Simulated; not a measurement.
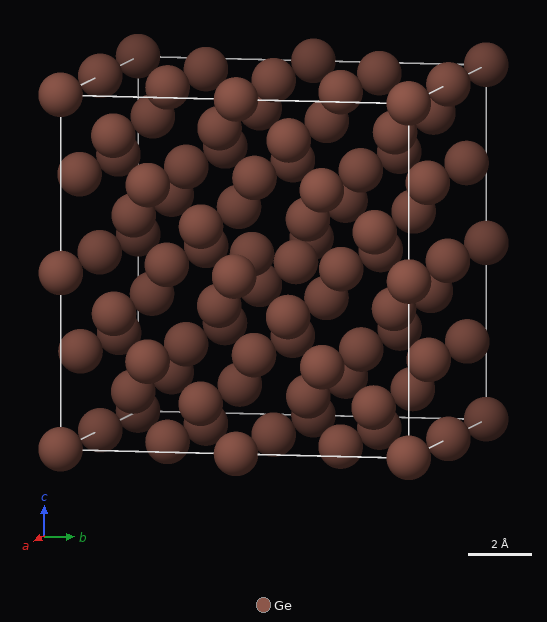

Fig. 1: The structure as given in the input (spheres-only view of the cell of the calculation, seen slightly off an axis).

Run report: Ge65 (charge −2), geometry relaxation (part 1 of 3)

System: Ge65 (defect cell, 65 atoms in the cell, total charge −2).
Method: DFT, PBEsol, PAW, plane waves.

## Input file
```yaml
crystal:
  lattice:
    - [11.351184, 0.000000, 0.000000]
    - [0.000000, 11.351184, 0.000000]
    - [0.000000, 0.000000, 11.351184]
  atoms:
    - { symbol: Ge, position: [0.001679, 0.000137, 0.001303] }
    - { symbol: Ge, position: [0.998707, 0.000076, 0.498345] }
    - { symbol: Ge, position: [0.999650, 0.503579, 0.000105] }
    - { symbol: Ge, position: [0.002250, 0.498726, 0.500684] }
    - { symbol: Ge, position: [0.497289, 0.001895, 0.999797] }
    - { symbol: Ge, position: [0.500005, 0.000949, 0.502353] }
    - { symbol: Ge, position: [0.497908, 0.500181, 0.999469] }
    - { symbol: Ge, position: [0.418155, 0.420193, 0.498363], spin: 0.333 }
    - { symbol: Ge, position: [0.122256, 0.123737, 0.125924] }
    - { symbol: Ge, position: [0.125741, 0.124555, 0.627123] }
    - { symbol: Ge, position: [0.122753, 0.624054, 0.125646] }
    - { symbol: Ge, position: [0.124942, 0.623608, 0.622188] }
    - { symbol: Ge, position: [0.625380, 0.124950, 0.126252] }
    - { symbol: Ge, position: [0.623643, 0.126140, 0.623211] }
    - { symbol: Ge, position: [0.622854, 0.627333, 0.124551] }
    - { symbol: Ge, position: [0.624903, 0.626713, 0.624377], spin: 0.333 }
    - { symbol: Ge, position: [0.251785, 0.250795, 0.998048] }
    - { symbol: Ge, position: [0.251561, 0.251307, 0.499335] }
    - { symbol: Ge, position: [0.250715, 0.748641, 0.998606] }
    - { symbol: Ge, position: [0.248859, 0.752220, 0.499478] }
    - { symbol: Ge, position: [0.751651, 0.251723, 0.000801] }
    - { symbol: Ge, position: [0.754138, 0.250219, 0.500585] }
    - { symbol: Ge, position: [0.748338, 0.748113, 0.999256] }
    - { symbol: Ge, position: [0.749802, 0.750145, 0.500190] }
    - { symbol: Ge, position: [0.373678, 0.375262, 0.124535] }
    - { symbol: Ge, position: [0.371101, 0.372361, 0.625711], spin: 0.333 }
    - { symbol: Ge, position: [0.373079, 0.872012, 0.123897] }
    - { symbol: Ge, position: [0.375591, 0.875035, 0.625151] }
    - { symbol: Ge, position: [0.877022, 0.374857, 0.125099] }
    - { symbol: Ge, position: [0.875535, 0.375334, 0.624624] }
    - { symbol: Ge, position: [0.876658, 0.871459, 0.126367] }
    - { symbol: Ge, position: [0.875673, 0.874488, 0.620997] }
    - { symbol: Ge, position: [0.250301, 0.001142, 0.247806] }
    - { symbol: Ge, position: [0.250131, 0.999031, 0.751085] }
    - { symbol: Ge, position: [0.252378, 0.500413, 0.252023] }
    - { symbol: Ge, position: [0.249702, 0.500109, 0.746964] }
    - { symbol: Ge, position: [0.747110, 0.000729, 0.249811] }
    - { symbol: Ge, position: [0.748292, 0.998431, 0.749518] }
    - { symbol: Ge, position: [0.748268, 0.499232, 0.251274] }
    - { symbol: Ge, position: [0.750072, 0.501143, 0.751367] }
    - { symbol: Ge, position: [0.377397, 0.123878, 0.375285] }
    - { symbol: Ge, position: [0.371546, 0.124948, 0.874973] }
    - { symbol: Ge, position: [0.371339, 0.623593, 0.374638], spin: 0.333 }
    - { symbol: Ge, position: [0.374683, 0.625240, 0.874505] }
    - { symbol: Ge, position: [0.875859, 0.125448, 0.372799] }
    - { symbol: Ge, position: [0.875101, 0.123550, 0.875115] }
    - { symbol: Ge, position: [0.874504, 0.625240, 0.375527] }
    - { symbol: Ge, position: [0.875531, 0.627288, 0.873851] }
    - { symbol: Ge, position: [0.999726, 0.249398, 0.254131] }
    - { symbol: Ge, position: [0.000255, 0.250276, 0.752431] }
    - { symbol: Ge, position: [0.997657, 0.750752, 0.250644] }
    - { symbol: Ge, position: [0.000537, 0.750228, 0.749811] }
    - { symbol: Ge, position: [0.499713, 0.249026, 0.248746] }
    - { symbol: Ge, position: [0.500193, 0.249553, 0.749315] }
    - { symbol: Ge, position: [0.501122, 0.752241, 0.246283] }
    - { symbol: Ge, position: [0.498245, 0.750348, 0.751444] }
    - { symbol: Ge, position: [0.121965, 0.377007, 0.378297] }
    - { symbol: Ge, position: [0.123920, 0.376829, 0.876714] }
    - { symbol: Ge, position: [0.127723, 0.869140, 0.373853] }
    - { symbol: Ge, position: [0.125748, 0.876164, 0.876961] }
    - { symbol: Ge, position: [0.625526, 0.372107, 0.374494], spin: 0.333 }
    - { symbol: Ge, position: [0.626364, 0.373264, 0.875273] }
    - { symbol: Ge, position: [0.622213, 0.873416, 0.377159] }
    - { symbol: Ge, position: [0.625271, 0.877046, 0.875979] }
    - { symbol: Ge, position: [0.585820, 0.583667, 0.498399], spin: 0.333 }
  symmetry: { detect: false }
kpoints:
  mp_grid: { grid: [1, 1, 1], shift: [0.25, 0.25, 0.25] }
hamiltonian:
  xc: pbesol
total_charge: -2
magnetization:
  spin_polarized: true
scf:
  occupations: { method: fermi_dirac, width: 0.01 }
relax:
  f_tol: 0.03
  max_steps: 80
  escape_saddle: false
  adjacent_minimum: "off"
output:
  forces: true
  eigenvalues: true
  populations: true
  charged_corrections: { epsilon: 16 }
```

Run as:
```bash
dft run in.yaml --threads 4 --pin off --max-ram 42750MiB --runs-dir r --events-out ev --progress --plain --backend cuda --devices 0, --max-vram 37GiB
```

## What the program printed
```
Pseudopotentials: kind: paw
Functional definition: PBEsol
  exchange = pbesol_x
  correlation = pbesol_c
Crystal: 65 atoms, lattice volume = 1462.593 Å³
Basis set: ecut = 420 eV, 28425 PW (Γ), exchange–correlation on 160×160×160 points (8 copies of the dense FFT grid, shifted against one another)
Bands: 549, of which v1, the nominal top of the filled ones, is band 456 counted from 1 (455 counted from 0)
Symmetry: 1 space group operations
k-points: 1
Non-local potential: Ge, projectors of the file, l = 0: 2, l = 1: 2, l = 2: 3, l = 3: 1
PAW form: soft (Blöchl's): semilocal exchange-correlation on the pseudo side does not see the compensation charge
PAW frozen core: Ge, regenerated for the run's functional, and the local potential with it (the file was generated under x = pbe(κ = 0.804, μ = 0.2195149727645171), c = pbe(β = 0.06672455060314922))
PAW one-centre angular grid: Ge, 590 points (default); XC on 64 Gauss nodes
Initial density: superposition of atomic densities (chi_scale 0.1, normalization cell)
Starting moments: Σ|m| = 1.998 μB on 6 of 65 sites
Initial wavefunctions: pseudopotential atomic-orbital guess
Functional: x = pbesol(κ = 0.804, μ = 0.12345679012345678), c = pbesol(β = 0.046)
iter 1 solved again at ethr=1.92e-3 eV; its pass at ethr=3.10e-3 eV (dr2=1.75e1 eV) is discarded
SCF iter   1: F=—  HF=-276440.250106 eV  |F-HF|=—  |Δ(HF+E_count)|=         —  Δρ=2.07e-2 (↑2.07e-2 ↓1.98e-2)  dr2=1.76e1  dr2_m=1.30e0  M=0.000 μB ∫|m|=0.233 μB  β_m=0.30  ethr=1.92e-3  ⟨swp⟩=2.0  Hψ=5062  notcnv=0
preconditioner: auto → Resta (q_TF=auto, 2.522 Å⁻¹)  ε∞=2.8  [insulator: Δε(μ)=0.208 eV  Ē_g=22.057 eV  σ=0.010 eV  W_gap=1.00  n_scr=388 (ndim 8)  ℏωp=29.3 eV  f_vac=0.000  D(μ)=0.01/eV (n_scr^D=0)  ε∞_Penn≈2.8]
spin=Collinear: Resta preconditioning applied to the charge; magnetization (m = ρ↑ − ρ↓) channel mixes plain (no charge-response kernel on spin).
SCF iter   2: F=—  HF=-276438.566399 eV  |F-HF|=—  |Δ(HF+E_count)|=    1.68e0  Δρ=1.49e-2 (↑1.49e-2 ↓1.41e-2)  dr2=8.30e0  dr2_m=6.46e-1  M=0.000 μB ∫|m|=0.198 μB  β_m=0.30  ethr=1.92e-3  ⟨swp⟩=2.0  Hψ=1286  notcnv=0
SCF iter   3: F=—  HF=-276437.411918 eV  |F-HF|=—  |Δ(HF+E_count)|=    1.15e0  Δρ=7.22e-3 (↑7.08e-3 ↓7.22e-3)  dr2=1.73e0  dr2_m=3.21e-1  M=0.001 μB ∫|m|=0.160 μB  β_m=0.30  ethr=9.10e-4  ⟨swp⟩=2.0  Hψ=2186  notcnv=0  defer=176
SCF iter   4: F=—  HF=-276437.226565 eV  |F-HF|=—  |Δ(HF+E_count)|=   1.85e-1  Δρ=4.04e-3 (↑3.57e-3 ↓4.04e-3)  dr2=2.03e-1  dr2_m=1.59e-1  M=0.001 μB ∫|m|=0.133 μB  β_m=0.30  ethr=1.90e-4  ⟨swp⟩=2.0  Hψ=1844  notcnv=0  defer=176
SCF iter   5: F=—  HF=-276437.216975 eV  |F-HF|=—  |Δ(HF+E_count)|=   9.59e-3  Δρ=2.69e-3 (↑2.38e-3 ↓2.69e-3)  dr2=3.76e-2  dr2_m=7.91e-2  M=0.001 μB ∫|m|=0.108 μB  β_m=0.30  ethr=2.22e-5  ⟨swp⟩=2.0  Hψ=1830  notcnv=0  defer=176
SCF iter   6: F=—  HF=-276437.227434 eV  |F-HF|=—  |Δ(HF+E_count)|=   1.05e-2  Δρ=1.78e-3 (↑1.72e-3 ↓1.78e-3)  dr2=7.76e-3  dr2_m=3.93e-2  M=0.000 μB ∫|m|=0.089 μB  β_m=0.30  ethr=4.13e-6  ⟨swp⟩=2.0  Hψ=1844  notcnv=0  defer=176
SCF iter   7: F=—  HF=-276437.235174 eV  |F-HF|=—  |Δ(HF+E_count)|=   7.74e-3  Δρ=1.23e-3 (↑1.22e-3 ↓1.23e-3)  dr2=1.88e-3  dr2_m=1.96e-2  M=0.000 μB ∫|m|=0.074 μB  β_m=0.30  ethr=8.51e-7  ⟨swp⟩=2.0  Hψ=2018  notcnv=0  defer=176
Mixer restart at iter 7: flushing history
spin-set hold released at iteration 7 (site moments contracting): the magnetisation degrees of freedom join the quasi-Newton model from the next iteration; the mixer history was flushed
SCF iter   8: F=—  HF=-276437.236721 eV  |F-HF|=—  |Δ(HF+E_count)|=   1.55e-3  Δρ=8.64e-4 (↑8.61e-4 ↓8.64e-4)  dr2=1.02e-3  dr2_m=9.74e-3  M=0.000 μB ∫|m|=0.062 μB  β_m=0.65  ethr=2.06e-7  ⟨swp⟩=2.0  Hψ=1057  notcnv=0  defer=176
SCF iter   9: F=—  HF=-276437.239119 eV  |F-HF|=—  |Δ(HF+E_count)|=   2.40e-3  Δρ=7.39e-5 (↑4.74e-5 ↓7.39e-5)  dr2=2.01e-3  dr2_m=4.45e-6  M=0.000 μB ∫|m|=0.025 μB  β_m=0.51  ethr=1.11e-7  ⟨swp⟩=2.0  Hψ=1838  notcnv=0  defer=176
SCF iter  10: F=—  HF=-276437.238945 eV  |F-HF|=—  |Δ(HF+E_count)|=   1.75e-4  Δρ=3.29e-5 (↑3.29e-5 ↓2.78e-5)  dr2=6.24e-5  dr2_m=4.11e-6  M=0.000 μB ∫|m|=0.024 μB  β_m=0.69  ethr=1.11e-7  ⟨swp⟩=2.0  Hψ=1090  notcnv=0  defer=176
SCF iter  11: F=—  HF=-276437.239001 eV  |F-HF|=—  |Δ(HF+E_count)|=   5.65e-5  Δρ=1.72e-5 (↑1.46e-5 ↓1.72e-5)  dr2=1.68e-5  dr2_m=1.46e-6  M=0.000 μB ∫|m|=0.017 μB  β_m=0.84  ethr=2.47e-9  ⟨swp⟩=9.0  Hψ=5244  notcnv=0
SCF iter  12: F=—  HF=-276437.239026 eV  |F-HF|=—  |Δ(HF+E_count)|=   2.49e-5  Δρ=1.09e-5 (↑1.09e-5 ↓8.06e-6)  dr2=3.80e-5  dr2_m=3.29e-7  M=0.000 μB ∫|m|=0.009 μB  β_m=0.66  ethr=1.84e-9  ⟨swp⟩=5.0  Hψ=3857  notcnv=0
SCF iter  13: F=-276437.239023 eV  HF=-276437.239023 eV  |F-HF|=6.23e-7  |Δ(HF+E_count)|=   2.49e-6  Δρ=3.80e-6 (↑3.69e-6 ↓3.80e-6)  dr2=1.07e-6  dr2_m=1.59e-7  M=0.000 μB ∫|m|=0.006 μB  ethr=1.84e-9  ⟨swp⟩=3.0  Hψ=3821  notcnv=0
WARN: the starting moments were not kept: the SCF closed with an absolute magnetisation of 6.2e-3 μB, where they sum to 1.998 μB in size (6 sites). That is at most 0.1 of that sum. Measured as dr2_m measures the in/out step, that magnetisation stands 3.5e-7 eV from none, at or under the dr2_threshold of 2.3e-5 eV: it is no larger than a step whose dr2_m would equal this threshold. The system may h
SCF 1 converged in 13 iterations: F = -276437.239023 eV  dr2 = 1.07e-6
  greatest PAW one-centre occupation: 0.999 electrons in one spin orbital (limit 2), on the Ge atom at site 64 (counted from 0), in its partial waves of l = 2
relax step   1: F+E_penalty+E_count = -276437.23902287 eV  Δ(F+E_penalty+E_count) = +0.000e0 eV  max|allowed force component| = 4.003e1 eV/Å  Δτ_max = 0.0000 Å  (13 SCF iters, dr2 threshold 2.25e-5 eV, accepted)
Initial density: handed on by an earlier stage of this run
Starting moments: Σ|m| = 1.998 μB on 6 of 65 sites; this step starts from the density that it was given
Initial wavefunctions: those handed on with the density
iter 1 solved again at ethr=8.04e-5 eV; its pass at ethr=3.10e-3 eV (dr2=7.33e-1 eV) is discarded
SCF iter   1: F=—  HF=-276452.067485 eV  |F-HF|=—  |Δ(HF+E_count)|=         —  Δρ=5.75e-3 (↑4.16e-3 ↓5.75e-3)  dr2=7.36e-1  dr2_m=2.36e-1  M=0.006 μB ∫|m|=0.099 μB  β_m=0.30  ethr=8.04e-5  ⟨swp⟩=1.0  Hψ=3828  notcnv=0  defer=174
preconditioner: auto → Kerker (q_TF=auto, 2.522 Å⁻¹)  [metal: Δε(μ)=0.013 eV  Ē_g=22.406 eV  σ=0.010 eV  W_gap=0.30  n_scr=388 (ndim 8)  ℏωp=29.3 eV  f_vac=0.052  D(μ)=90.14/eV (n_scr^D=924)]
spin=Collinear: Kerker preconditioning applied to the charge; magnetization (m = ρ↑ − ρ↓) channel mixes plain (no charge-response kernel on spin).
SCF iter   2: F=—  HF=-276452.108638 eV  |F-HF|=—  |Δ(HF+E_count)|=   4.12e-2  Δρ=4.10e-3 (↑2.84e-3 ↓4.10e-3)  dr2=2.90e-1  dr2_m=1.17e-1  M=-0.011 μB ∫|m|=0.089 μB  β_m=0.60  ethr=8.04e-5  ⟨swp⟩=2.0  Hψ=1068  notcnv=0  defer=174
preconditioner: auto → Resta (q_TF=auto, 2.522 Å⁻¹)  ε∞=2.7  [insulator: Δε(μ)=0.022 eV  Ē_g=22.403 eV  σ=0.010 eV  W_gap=0.50  n_scr=388 (ndim 8)  ℏωp=29.3 eV  f_vac=0.052  D(μ)=70.54/eV (n_scr^D=618)  ε∞_Penn≈2.7]
spin=Collinear: Resta preconditioning applied to the charge; magnetization (m = ρ↑ − ρ↓) channel mixes plain (no charge-response kernel on spin).
SCF iter   3: F=—  HF=-276452.201574 eV  |F-HF|=—  |Δ(HF+E_count)|=   9.29e-2  Δρ=1.44e-3 (↑1.44e-3 ↓1.37e-3)  dr2=7.47e-1  dr2_m=2.20e-3  M=-0.113 μB ∫|m|=0.151 μB  β_m=0.46  ethr=3.17e-5  ⟨swp⟩=4.0  Hψ=1854  notcnv=0  defer=176
relax step   2: F+E_penalty+E_count = -276452.14680137 eV  Δ(F+E_penalty+E_count) = -1.491e1 eV  max|allowed force component| = 1.034e1 eV/Å  Δτ_max = 0.1946 Å  (14 SCF iters, dr2 threshold 1.00e-4 eV, accepted)
preconditioner: auto → Resta (q_TF=auto, 2.522 Å⁻¹)  ε∞=2.7  [insulator: Δε(μ)=0.072 eV  Ē_g=22.395 eV  σ=0.010 eV  W_gap=0.95  n_scr=388 (ndim 8)  ℏωp=29.3 eV  f_vac=0.052  D(μ)=7.10/eV (n_scr^D=18)  ε∞_Penn≈2.7]
spin=Collinear: Resta preconditioning applied to the charge; magnetization (m = ρ↑ − ρ↓) channel mixes plain (no charge-response kernel on spin).
preconditioner: auto → Kerker (q_TF=auto, 2.522 Å⁻¹)  [metal: Δε(μ)=0.010 eV  Ē_g=22.393 eV  σ=0.010 eV  W_gap=0.24  n_scr=388 (ndim 8)  ℏωp=29.3 eV  f_vac=0.052  D(μ)=71.88/eV (n_scr^D=690)]
spin=Collinear: Kerker preconditioning applied to the charge; magnetization (m = ρ↑ − ρ↓) channel mixes plain (no charge-response kernel on spin).
relax step   3: F+E_penalty+E_count = -276455.33603419 eV  Δ(F+E_penalty+E_count) = -3.189e0 eV  max|allowed force component| = 3.497e0 eV/Å  Δτ_max = 0.1944 Å  (9 SCF iters, dr2 threshold 1.00e-4 eV, accepted)
preconditioner: auto → Resta (q_TF=auto, 2.522 Å⁻¹)  ε∞=2.7  [insulator: Δε(μ)=0.033 eV  Ē_g=22.382 eV  σ=0.010 eV  W_gap=0.68  n_scr=388 (ndim 8)  ℏωp=29.3 eV  f_vac=0.052  D(μ)=26.83/eV (n_scr^D=146)  ε∞_Penn≈2.7]
spin=Collinear: Resta preconditioning applied to the charge; magnetization (m = ρ↑ − ρ↓) channel mixes plain (no charge-response kernel on spin).
preconditioner: auto → Kerker (q_TF=auto, 2.522 Å⁻¹)  [metal: Δε(μ)=0.001 eV  Ē_g=22.382 eV  σ=0.010 eV  W_gap=0.02  n_scr=388 (ndim 8)  ℏωp=29.3 eV  f_vac=0.052  D(μ)=50.76/eV (n_scr^D=388)]
spin=Collinear: Kerker preconditioning applied to the charge; magnetization (m = ρ↑ − ρ↓) channel mixes plain (no charge-response kernel on spin).
relax step   4: F+E_penalty+E_count = -276456.16701064 eV  Δ(F+E_penalty+E_count) = -8.310e-1 eV  max|allowed force component| = 1.481e0 eV/Å  Δτ_max = 0.1946 Å  (10 SCF iters, dr2 threshold 1.00e-4 eV, accepted)
preconditioner: auto → Resta (q_TF=auto, 2.522 Å⁻¹)  ε∞=2.7  [insulator: Δε(μ)=0.231 eV  Ē_g=22.371 eV  σ=0.010 eV  W_gap=1.00  n_scr=388 (ndim 8)  ℏωp=29.3 eV  f_vac=0.052  D(μ)=0.00/eV (n_scr^D=0)  ε∞_Penn≈2.7]
spin=Collinear: Resta preconditioning applied to the charge; magnetization (m = ρ↑ − ρ↓) channel mixes plain (no charge-response kernel on spin).
the starting moments were not kept: the SCF closed with an absolute magnetisation of 1.9e-3 μB, where they sum to 1.998 μB in size (6 sites). That is at most 0.1 of that sum. Measured as dr2_m measures the in/out step, that magnetisation stands 2.8e-8 eV from none, at or under the dr2_threshold of 1.0e-4 eV: it is no larger than a step whose dr2_m would equal this threshold.
```

Run time: a run of the PBEsol relaxation behind this (65 atoms in its input) took 18 s on one NVIDIA H100 GPU, with 4 threads of AMD EPYC 7R13. The host was shared with other jobs. The program was a development build.
